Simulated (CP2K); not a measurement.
# GaH2ClO (SMILES [OH][GaH][Cl]) at PBE/DZVP-MOLOPT-SR-GTH (core potential)

What is the vertical ionisation energy of GaH2ClO at PBE/DZVP-MOLOPT-SR-GTH (core potential)? 

The calculation is run with CP2K 2026.2.

1 further run of the same task is left out (set aside as unsound or not needed).

## (1) The system as given

The species is GaH2ClO (5 atoms), meant as a singlet with charge 0. As SMILES, `[OH][GaH][Cl]`. Geometry: relaxed at PBE0-D4/def2-TZVP. This is one conformer, not always the lowest.

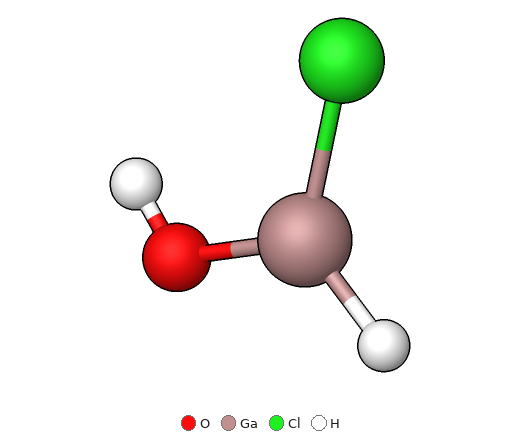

Viewed from a chosen angle; oxygen red, gallium pink, chlorine green, hydrogen white.

## (2) A single-point energy at PBE/DZVP-MOLOPT-SR-GTH (core potential)

Input file molecule.xyz:

```xyz
5

O     -1.152400     0.516000    -0.496900
Ga     0.470000     0.208100     0.146200
Cl     0.927500    -1.856600     0.504600
H     -1.672300    -0.281800    -0.622300
H      1.477200     1.340600     0.426900
```

Input file qs.inp:

```
&GLOBAL
 PROJECT_NAME qs
 RUN_TYPE ENERGY
 PRINT_LEVEL MEDIUM
&END GLOBAL

&FORCE_EVAL
 METHOD QUICKSTEP
 &DFT
  BASIS_SET_FILE_NAME BASIS_MOLOPT
  POTENTIAL_FILE_NAME GTH_POTENTIALS
  &QS
   METHOD GPW
   EPS_DEFAULT 1.0E-10
  &END QS
  &MGRID
   CUTOFF 400
   REL_CUTOFF 50
   NGRIDS 4
  &END MGRID
  &POISSON
   PERIODIC NONE
   POISSON_SOLVER MULTIPOLE
  &END POISSON
  &SCF
   SCF_GUESS ATOMIC
   EPS_SCF 1.0E-06
   MAX_SCF 100
   ADDED_MOS 10
   &DIAGONALIZATION
    ALGORITHM STANDARD
   &END DIAGONALIZATION
   &MIXING
    METHOD BROYDEN_MIXING
    ALPHA 0.3
    NBUFFER 8
   &END MIXING
  &END SCF
  &XC
   &XC_FUNCTIONAL PBE
   &END XC_FUNCTIONAL
  &END XC
  &PRINT
   &MOMENTS
    PERIODIC F
    REFERENCE COM
    MAX_MOMENT 1
   &END MOMENTS
   &MO ON
    ENERGIES T
    OCCUPATION_NUMBERS T
    NDIGITS 6
    &EACH
     QS_SCF 0
    &END EACH
    ADD_LAST NUMERIC
   &END MO
   &HIRSHFELD OFF
   &END HIRSHFELD
  &END PRINT
 &END DFT
 &SUBSYS
  &CELL
   ABC 10.1 10.2 8.1
   PERIODIC NONE
  &END CELL
  &TOPOLOGY
   COORD_FILE_NAME molecule.xyz
   COORD_FILE_FORMAT XYZ
   &CENTER_COORDINATES
   &END CENTER_COORDINATES
  &END TOPOLOGY
  &KIND O
   BASIS_SET DZVP-MOLOPT-SR-GTH-q6
   POTENTIAL GTH-PBE-q6
  &END KIND
  &KIND Ga
   BASIS_SET DZVP-MOLOPT-SR-GTH-q13
   POTENTIAL GTH-PBE-q13
  &END KIND
  &KIND Cl
   BASIS_SET DZVP-MOLOPT-SR-GTH-q7
   POTENTIAL GTH-PBE-q7
  &END KIND
  &KIND H
   BASIS_SET DZVP-MOLOPT-SR-GTH-q1
   POTENTIAL GTH-PBE-q1
  &END KIND
 &END SUBSYS
&END FORCE_EVAL
```

The run is started by

```
$ OMP_NUM_THREADS=1 cp2k.psmp -i qs.inp > qs.out 2>&1
```

What it wrote:

```text
CP2K| version string:                                       CP2K version 2026.2
[...]
 GLOBAL| Method name                                                        CP2K
[...]
 GLOBAL| Run type                                                         ENERGY
[...]
 DFT| Spin restricted Kohn-Sham (RKS) calculation                            RKS
 DFT| Multiplicity                                                             1
[...]
 DFT| Charge                                                                   0
[...]
 FUNCTIONAL| PBE:
 QS| Method:                                                                 GPW
[...]
 QS| Density cutoff [a.u.]:                                                200.0
[...]
 QS| Relative density cutoff [a.u.]:                                        25.0
[...]
                             - Atoms:                                          5
[...]
                             - Spherical basis functions:                     61
[...]
 Number of electrons:                                                         28
[...]
     1 NoMix/Diag. 0.30E+00    1.4     1.06546368      -106.5031318441 -1.07E+02
[...]
    18 Broy./Diag. 0.30E+00    2.0     0.00000040      -106.8104340881 -2.51E-06
  *** SCF run converged in    18 steps ***
[...]
  Overlap energy of the core charge distribution:               0.00000022391208
  Self energy of the core charge distribution:               -175.35484077325748
  Core Hamiltonian energy:                                     49.87218757489980
  Hartree energy:                                              35.98935491325810
  Exchange-correlation energy:                                -17.31713602693866
  Total energy:                                              -106.81043408812616
[...]
                     Mulliken Population Analysis
 #  Atom  Element  Kind  Atomic population                           Net charge
       1     O        1          6.357261                             -0.357261
       2     Ga       2         12.693252                              0.306748
       3     Cl       3          7.186464                             -0.186464
       4     H        4          0.867963                              0.132037
       5     H        4          0.895061                              0.104939
 # Total charge                             28.000000                  0.000000
[...]
  Dipole moment [Debye]
    X=  0.8976521E-01 Y=  0.4894502E+00 Z= -0.4903429E-02  Total=      0.4976378
 ENERGY| Total FORCE_EVAL ( QS ) energy [hartree]           -106.810434088126158
[...]
```

It took 36 s on 1 thread of Intel Xeon at 2.70GHz, shared host; peak memory 1.2 GiB.

## (3) The doublet cation at the same level

molecule.xyz is that of step 2.

Input file job.inp:

```
&GLOBAL
  PROJECT_NAME job
  RUN_TYPE ENERGY
  PRINT_LEVEL MEDIUM
&END GLOBAL
&FORCE_EVAL
  METHOD Quickstep
  &DFT
    BASIS_SET_FILE_NAME BASIS_MOLOPT
    POTENTIAL_FILE_NAME GTH_POTENTIALS
    CHARGE 1
    MULTIPLICITY 2
    UKS T
    ! Quickstep
    &QS
      METHOD GPW
      EPS_DEFAULT 1.0E-10
    &END QS
    ! plane-wave cutoff in Ry
    &MGRID
      CUTOFF 400
      REL_CUTOFF 50
      NGRIDS 4
    &END MGRID
    ! cluster boundary conditions
    &POISSON
      PERIODIC NONE
      POISSON_SOLVER MULTIPOLE
    &END POISSON
    &SCF
      SCF_GUESS ATOMIC
      EPS_SCF 1.0E-05
      MAX_SCF 40
      &OT ON
        MINIMIZER DIIS
        PRECONDITIONER FULL_ALL
      &END OT
      &OUTER_SCF
        EPS_SCF 1.0E-05
        MAX_SCF 2
      &END OUTER_SCF
    &END SCF
    &XC
      &XC_FUNCTIONAL PBE
      &END XC_FUNCTIONAL
    &END XC
    &PRINT
      &MOMENTS
        PERIODIC F
        REFERENCE COM
        MAX_MOMENT 1
      &END MOMENTS
      &MO_CUBES
        NLUMO 2
        NHOMO -1
        WRITE_CUBE F
      &END MO_CUBES
      &HIRSHFELD OFF
      &END HIRSHFELD
    &END PRINT
  &END DFT
  ! atoms, cell and kinds
  &SUBSYS
    ! box in angstrom
    &CELL
      ABC [angstrom] 10.1 10.2 8.1
      PERIODIC NONE
    &END CELL
    &TOPOLOGY
      COORD_FILE_NAME molecule.xyz
      COORD_FILE_FORMAT XYZ
      &CENTER_COORDINATES
      &END CENTER_COORDINATES
    &END TOPOLOGY
    &KIND O
      BASIS_SET DZVP-MOLOPT-SR-GTH-q6
      POTENTIAL GTH-PBE-q6
    &END KIND
    &KIND Ga
      BASIS_SET DZVP-MOLOPT-SR-GTH-q13
      POTENTIAL GTH-PBE-q13
    &END KIND
    &KIND Cl
      BASIS_SET DZVP-MOLOPT-SR-GTH-q7
      POTENTIAL GTH-PBE-q7
    &END KIND
    &KIND H
      BASIS_SET DZVP-MOLOPT-SR-GTH-q1
      POTENTIAL GTH-PBE-q1
    &END KIND
  &END SUBSYS
&END FORCE_EVAL
```

The run is started by

```
$ OMP_NUM_THREADS=1 cp2k.psmp -i job.inp -o job.out
```

What it wrote:

```text
CP2K| version string:                                       CP2K version 2026.2
[...]
 GLOBAL| Method name                                                        CP2K
[...]
 GLOBAL| Run type                                                         ENERGY
[...]
 DFT| Spin unrestricted (spin-polarized) Kohn-Sham calculation               UKS
 DFT| Multiplicity                                                             2
[...]
 DFT| Charge                                                                   1
[...]
 FUNCTIONAL| PBE:
 QS| Method:                                                                 GPW
[...]
 QS| Density cutoff [a.u.]:                                                200.0
[...]
 QS| Relative density cutoff [a.u.]:                                        25.0
[...]
                             - Atoms:                                          5
[...]
                             - Spherical basis functions:                     61
[...]
 Number of electrons:                                                         14
[...]
     1 OT DIIS     0.15E+00    2.8     0.16569777      -103.6311525306 -1.04E+02
[...]
     7 OT DIIS     0.15E+00    3.2     0.00000763      -106.4134619631 -2.33E-07
  *** SCF run converged in     7 steps ***
[...]
  Overlap energy of the core charge distribution:               0.00000022391208
  Self energy of the core charge distribution:               -175.35484077325748
  Core Hamiltonian energy:                                     49.56381561448875
  Hartree energy:                                              36.35923812528146
  Exchange-correlation energy:                                -16.98167515351070
  Total energy:                                              -106.41346196308589
[...]
                     Mulliken Population Analysis
 #  Atom  Element  Kind  Atomic population (alpha,beta) Net charge  Spin moment
       1     O        1         3.273396     2.871767    -0.145163     0.401629
       2     Ga       2         6.205238     6.205563     0.589199    -0.000325
       3     Cl       3         3.656860     3.125375     0.217766     0.531485
       4     H        4         0.403030     0.412366     0.184604    -0.009336
       5     H        4         0.461476     0.384929     0.153594     0.076547
 # Total charge and spin       14.000000    13.000000     1.000000     1.000000
[...]
  Dipole moment [Debye]
    X= -0.3390850E+00 Y= -0.3227568E+00 Z=  0.1550291E-01  Total=      0.4683918
[...]
 HOMO - LUMO gap [eV] :    0.131723
 ENERGY| Total FORCE_EVAL ( QS ) energy [hartree]           -106.413461963085894
[...]
```

It took 2.5 min on 1 thread of Intel Xeon at 2.70GHz, shared host; peak memory 0.89 GiB.

## (4) Outcome

At PBE/DZVP-MOLOPT-SR-GTH (core potential):

| quantity | value |
| --- | --- |
| singlet GaH2ClO: total energy | -106.81043 Eh |
| singlet GaH2ClO: dipole moment | 0.50 D |
| singlet GaH2ClO: HOMO energy | -7.39 eV |
| singlet GaH2ClO: LUMO energy | -1.85 eV |
| singlet GaH2ClO: HOMO–LUMO gap | 5.54 eV |
| doublet cation: total energy | -106.41346 Eh |
| doublet cation: HOMO energy (highest over α and β) | -14.26 eV |
| doublet cation: LUMO energy (lowest over α and β) | -14.13 eV |
| doublet cation: ⟨S²⟩ | 0.755 |
| vertical ionisation energy (to the doublet cation) | 10.802 eV |

In words: The vertical ionisation energy comes to 10.80 eV (1042 kJ/mol). −ε(HOMO) before ionisation, 7.39 eV, is 3.41 eV below this ionisation energy.
